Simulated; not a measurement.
# 81SiO₂–19TiO₂ (mol %) glass: distribution of bond angles

An 81SiO₂–19TiO₂ (mol %) glass at 2.27 g/cm³. 96 atoms were held at 5000 K as a melt, then quenched to 300 K at 50 K/ps, with the pair potential of Pedone and co-workers (2006). After that cell and atoms were relaxed with PBE, which took the density from 2.42 to 2.27 g/cm³.

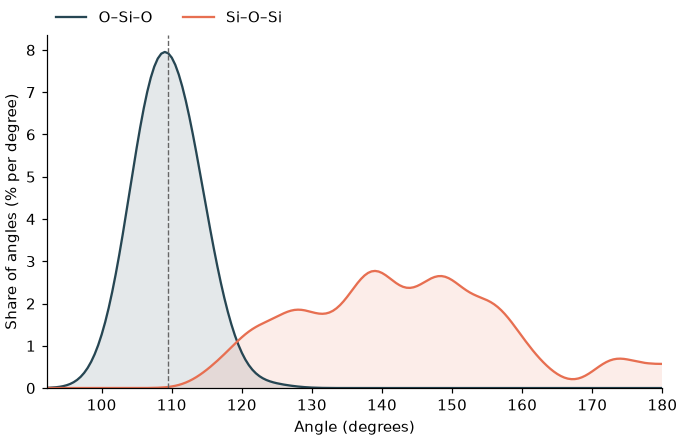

The O–Si–O angles average 109.5° with a standard deviation of 4.0°; every Si atom has four neighbours, and a regular tetrahedron has 109.5° (dashed). The Si–O–Si angles average 142.9° with a standard deviation of 14.5°. So the units are much alike, while the way they join varies: that is where the disorder of the network sits. The curves are smoothed by 3°.

Unless a measurement is named, the values are calculated.

Cost of the run (cell relaxation, PBE, Ti3Si13O32, 96 atoms, k-mesh 1×1×1, cutoff 420 eV): 3.5 min of wall time on 4 threads of Arm Neoverse V1, shared host.
